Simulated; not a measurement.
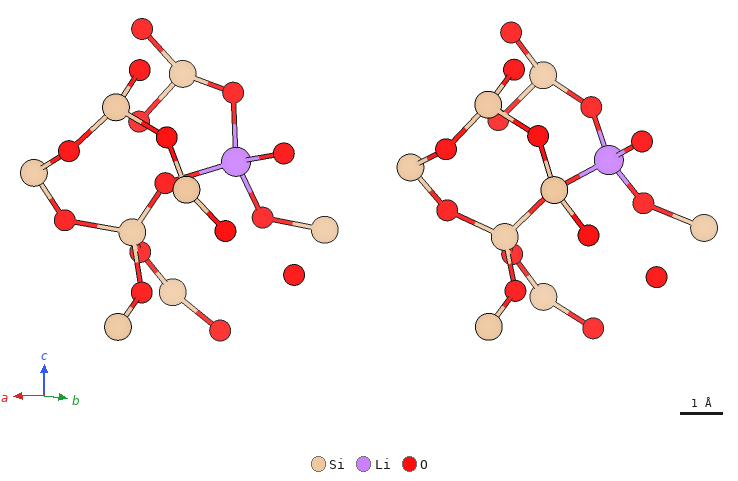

Two geometries of a defect cell of composition Si23LiO48 (cell charge −3), drawn at one scale. One is the start of a relaxation, the other its converged end. The picture is a ball-and-stick view of the atoms within 4.2 Å of the atom that moves most (axes of the cell of the calculation (origin shifted)), seen from a free direction.

Level of theory: DFT, PBEsol, PAW, plane waves. Settings: plane-wave cutoff 420 eV; k-point mesh 1 × 1 × 1; mesh shifted by (0.25, 0.25, 0.25); no spin polarisation; atoms relaxed in a fixed cell; force threshold 0.03 eV/Å; at most 80 steps.

> Which geometry has the lower energy?

The left one is the relaxed one. The energy falls by 6.163 eV per cell of the calculation in 7 geometry steps. The largest force component goes from 8.7 to 0.011 eV/Å. The atom that moves furthest is an O atom (0.56 Å along [3 1 1]). Largest moves by element: O 0.56 Å, Si 0.26 Å, Li 0.22 Å. The cell doesn't change. Near-neighbour distances that change, for instance: Li–O 1.586 → 1.881 Å, Li–O 1.622 → 1.913 Å, Li–O 1.619 → 1.881 Å, O–Si 1.550 → 1.671 Å. Bond angles that change, for instance: Si–O–Li 147.0° → 122.9°, Si–O–Li 146.1° → 124.9°, Si–O–Li 143.1° → 122.9°.

Limits of the set-up: the cell is charged, on a uniform background, and energies carry no finite-size correction.

Timing: the PBEsol relaxation behind this (72 atoms in its input) took 8.7 s (wall time) on one NVIDIA GB300 GPU, with 8 threads of Arm Neoverse V2. The command was `dft run in.yaml --threads 8 --pin off --max-ram 118750MiB --runs-dir r --events-out ev --progress --plain --backend cuda --devices 0,`. The host was shared, and the program was a development build.
